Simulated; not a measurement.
C₂H₇Cl₂NSi: several calculations on one system

**1. Relaxation**

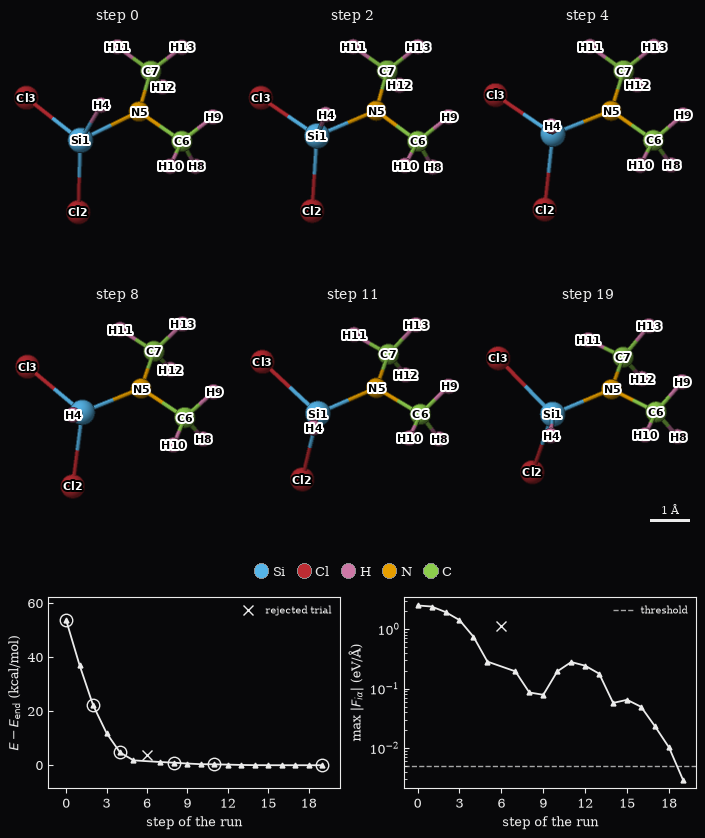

Frames of a relaxation of C2H7Cl2NSi (started from a transition state, displaced along its imaginary mode), marked on the history of the run. The picture is a ball-and-stick view, seen from a free direction.

The calculation used RKS PBE0-D4/def2-TZVP. Set-up: force threshold 0.005 eV/Å; at most 200 steps.

Question: Describe the path.

Answer: H4 moves most after the best rigid fit: 1.45 Å. By element the largest moves are H 1.45 Å, Cl 0.96 Å, C 0.31 Å, Si 0.14 Å, N 0.07 Å. Some distances before and after: Si1–H4 1.620 → 1.473 Å, Si1–Cl3 2.095 → 2.045 Å, Si1–N5 1.725 → 1.691 Å, N5–C7 1.418 → 1.445 Å. Bond angles that change, for instance: H4–Si1–N5 66.2° → 109.2°, Cl2–Si1–H4 146.3° → 107.2°, Si1–N5–C6 113.3° → 120.2°. Among other motions, groups turn about Si1–N5 by about 45°. Over 18 accepted moves (19 points after the start) the energy falls by 53.8 kcal/mol. The largest force component goes from 2.5 to 0.0029 eV/Å. The line search rejected the trial step at point 6 of the run, counted from 0. From step 0 to 2: H4 moves most (0.39 Å), energy −31.5 kcal/mol. From step 2 to 4: H4 moves most (0.39 Å), energy −17.5 kcal/mol. From step 4 to 8: H4 moves most (0.35 Å), energy −3.80 kcal/mol. From step 8 to 11: Cl2 moves most (0.50 Å), energy −0.60 kcal/mol. From step 11 to 19: Cl2 moves most (0.33 Å), energy −0.33 kcal/mol.

```
step  E − E(0), kcal/mol  largest force component, eV/Å      note
   0                0.00                         2.5023          
   1              -16.74                         2.4023          
   2              -31.52                         1.9412          
   3              -41.87                         1.4211          
   4              -49.06                         0.7474          
   5              -51.99                         0.2851          
   6              -50.04                         1.1312  rejected
   7              -52.61                         0.1954          
   8              -52.86                         0.0864          
   9              -53.16                         0.0789          
  10              -53.41                         0.1948          
  11              -53.46                         0.2804          
  12              -53.57                         0.2432          
  13              -53.70                         0.1786          
  14              -53.77                         0.0576          
  15              -53.79                         0.0650          
  16              -53.79                         0.0496          
  17              -53.80                         0.0232          
  18              -53.80                         0.0103          
  19              -53.80                         0.0029
```

**2. Relaxation**

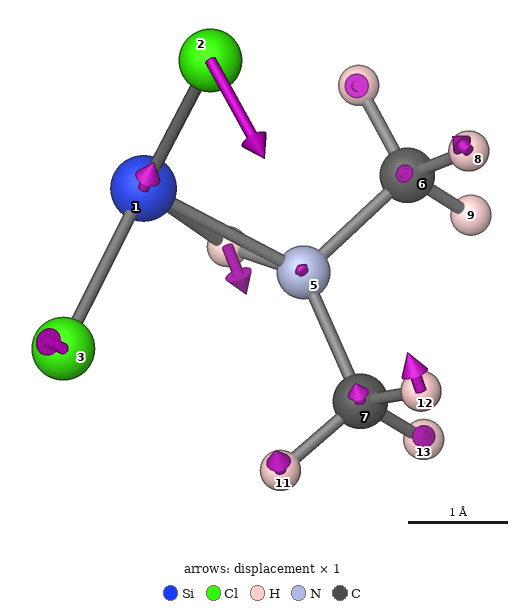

This is a relaxation of C2H7Cl2NSi (started from a transition state, displaced along its imaginary mode). The starting structure is drawn; purple arrows show the displacements, at their true length. The two geometries are superimposed by the best rigid fit.

The picture is a ball-and-stick view, seen at a tilt.

These are results of RKS PBE0-D4/def2-TZVP, not measurements. Set-up: force threshold 0.005 eV/Å; at most 200 steps.

**What did the optimiser do to the structure, and how much energy did it gain?**

The largest move after the best rigid fit is that of a Cl atom, 1.24 Å. Largest moves by element: Cl 1.24 Å, H 0.58 Å, Si 0.36 Å, C 0.25 Å, N 0.11 Å. Among the contacts that change: H–Si 1.717 → 2.450 Å, N–Si 1.964 → 2.048 Å, Cl–Si 2.071 → 2.144 Å, H–N 1.043 → 1.018 Å. Among the angles between lasting bonds that change: Si–N–H 60.8° → 100.6°, H–N–C 133.1° → 108.0°, Cl–Si–N 105.6° → 92.7°. Among other motions, groups turn about N–Si by about 40°. Over 16 accepted moves (18 points after the start) the energy falls by 1.351 eV. Largest force component: 2.4 eV/Å at the start, 0.00075 eV/Å at the end. The line search rejected the trial steps at points 9, 17 of the run, counted from 0.

**3. Reaction**

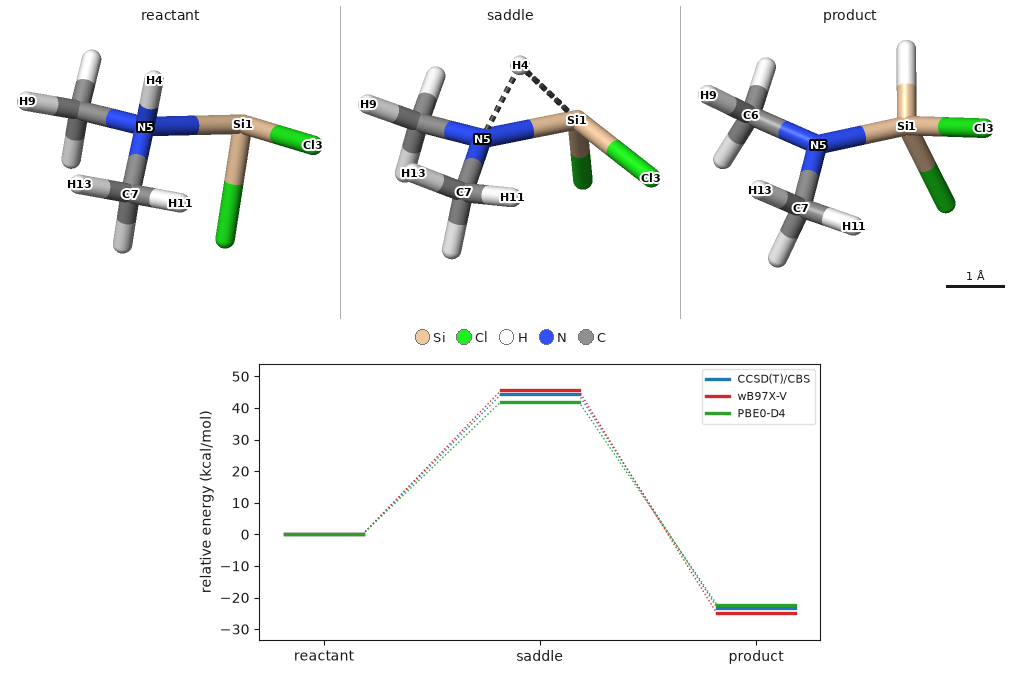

A reaction step of C₂H₇Cl₂NSi, with its energy diagram. Style: stick. Shown from a free direction. Dashed sticks mark bonds that form or break.

Stationary points at PBE0-D4/def2-TZVP, single-point energies with CCSD(T)/CBS, wB97X-V, PBE0-D4 (def2-TZVPP where no basis is named). The energies are electronic, without zero-point or thermal terms, and both ends are the minima reached downhill from the saddle, with any fragments still in contact. CCSD(T)/CBS stands for a frozen-core estimate: MP2 correlation extrapolated from def2-TZVPP and def2-QZVPP, CCSD(T) minus MP2 from the smaller set.

Describe the step and its energetics.

From the reactant over the saddle to the product, a bond forms: H–Si (2.45 → 1.61 → 1.47 Å). A bond breaks: H–N (1.02 → 1.44 → 2.58 Å). Bonds that stay but change much: N–Si (2.05 → 1.84 → 1.69 Å). The saddle has one imaginary mode, 1479i cm⁻¹. With CCSD(T)/CBS the barrier is 44.3 kcal/mol from the reactant and 67.5 kcal/mol from the product, and the product lies 23.2 kcal/mol below the reactant.

```csv
level,barrier from the reactant (kcal/mol),barrier from the product (kcal/mol),the product less the reactant (kcal/mol)
CCSD(T)/CBS,44.3,67.5,−23.2
wB97X-V,45.5,70.6,−25.0
PBE0-D4,42.0,64.2,−22.3
```

Against CCSD(T)/CBS, wB97X-V comes closest on the barrier from the reactant (+1.3 kcal/mol) and PBE0-D4 misses most (−2.3 kcal/mol).

**4. Path**

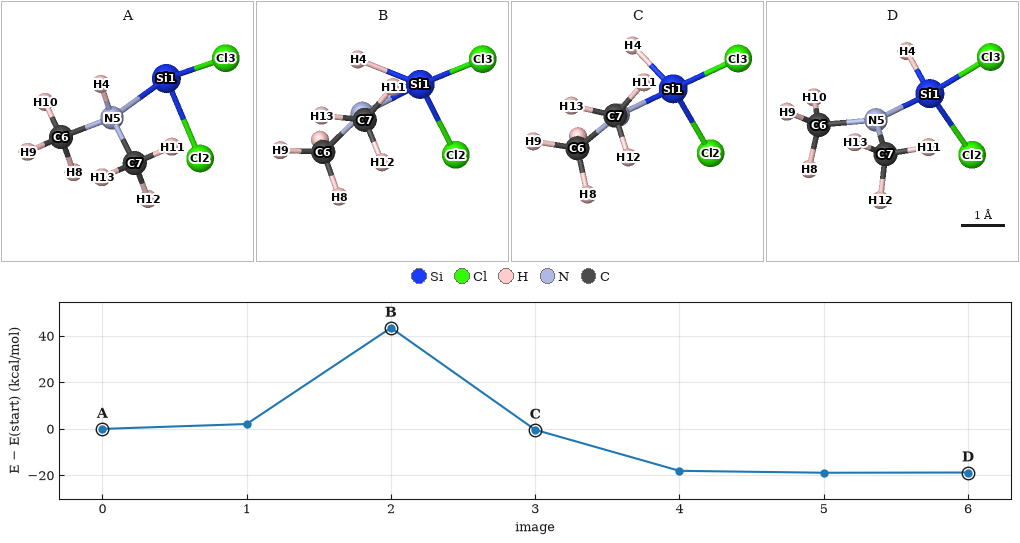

A nudged-elastic-band calculation for C$_{2}$H$_{7}$Cl$_{2}$NSi. Images are numbered from 0 (start) to 6 (end). Frames A to D are images 0, 2, 3, 6. A ball-and-stick model, seen from a free direction.

The calculation used RKS PBE0-D4/def2-SVP.

The input:
```yaml
crystal:
  periodic: [false, false, false]
  atoms:
    - {symbol: Si, position_ang: [-0.622807, -1.896028, -0.472596]}
    - {symbol: Cl, position_ang: [1.174309, -1.788209, -1.630955]}
    - {symbol: Cl, position_ang: [-2.069514, -1.200465, -1.893845]}
    - {symbol: H, position_ang: [-1.296005, 0.172256, 0.654200]}
    - {symbol: N, position_ang: [-0.367605, -0.006617, 0.276394]}
    - {symbol: C, position_ang: [0.587024, -0.079704, 1.391527]}
    - {symbol: C, position_ang: [-0.038220, 1.084811, -0.652505]}
    - {symbol: H, position_ang: [1.572055, -0.310737, 0.985882]}
    - {symbol: H, position_ang: [0.629914, 0.868612, 1.931818]}
    - {symbol: H, position_ang: [0.290500, -0.881015, 2.069029]}
    - {symbol: H, position_ang: [-0.779361, 1.110047, -1.448798]}
    - {symbol: H, position_ang: [0.939655, 0.886105, -1.086899]}
    - {symbol: H, position_ang: [-0.019945, 2.041045, -0.123351]}
basis:
  gaussian: {orbitals: def2-SVP}
hamiltonian: {xc: pbe0, dispersion: d4}
neb:
  images: 5
  climbing: true
  max_iterations: 40
  initial_path: idpp
  final_atoms:
    - {symbol: Si, position_ang: [-0.792284, -1.310135, -0.414115]}
    - {symbol: Cl, position_ang: [0.468606, -2.484688, -1.542403]}
    - {symbol: Cl, position_ang: [-2.404697, -0.908174, -1.606012]}
    - {symbol: H, position_ang: [-1.198973, -2.108013, 0.755185]}
    - {symbol: N, position_ang: [-0.099252, 0.138221, 0.114869]}
    - {symbol: C, position_ang: [0.633462, 0.180791, 1.360899]}
    - {symbol: C, position_ang: [0.176996, 1.248778, -0.767655]}
    - {symbol: H, position_ang: [1.719543, 0.156418, 1.201149]}
    - {symbol: H, position_ang: [0.392582, 1.097433, 1.911411]}
    - {symbol: H, position_ang: [0.366057, -0.668582, 1.993311]}
    - {symbol: H, position_ang: [-0.435067, 1.184676, -1.668279]}
    - {symbol: H, position_ang: [1.231988, 1.278016, -1.070024]}
    - {symbol: H, position_ang: [-0.058961, 2.195359, -0.268435]}
```

Run as
```bash
dft run in.yaml --threads 2 --pin off --events-out ev --progress --plain --max-ram 20480MiB --backend cpu
```

### Read off the barrier and say what moves.

A hydrogen atom shifts from one atom to another. Breaking: H4–N5 (1.02 → 1.46 at the top → 2.58 Å). Forming: Si1–H4 (2.45 → 1.61 at the top → 1.47 Å). Forward barrier 43.5 kcal/mol, backward barrier 62.3 kcal/mol, with image 2 at the top; the reaction energy is −18.8 kcal/mol. Image 5 lies below both ends, at −18.9 kcal/mol, so an end isn't at the bottom of its valley. The band converged in 12 iterations. The largest component of the band force went from 4.8 to 0.027 eV/Å. The climbing image converged on the top of the path. The largest force component is 0.31 eV/Å at the start and 0.39 eV/Å at the end; unless such forces sit on atoms held in place, that end is no minimum, and the barrier measured from it can be far off.

The run took of the order of 10 core-minutes on a shared host.

Hardware used for the timed runs behind this: 2 threads of AMD EPYC 7R13, plus one NVIDIA H100 GPU for one of the runs. The machines and some GPUs were shared, and the program was a development build.
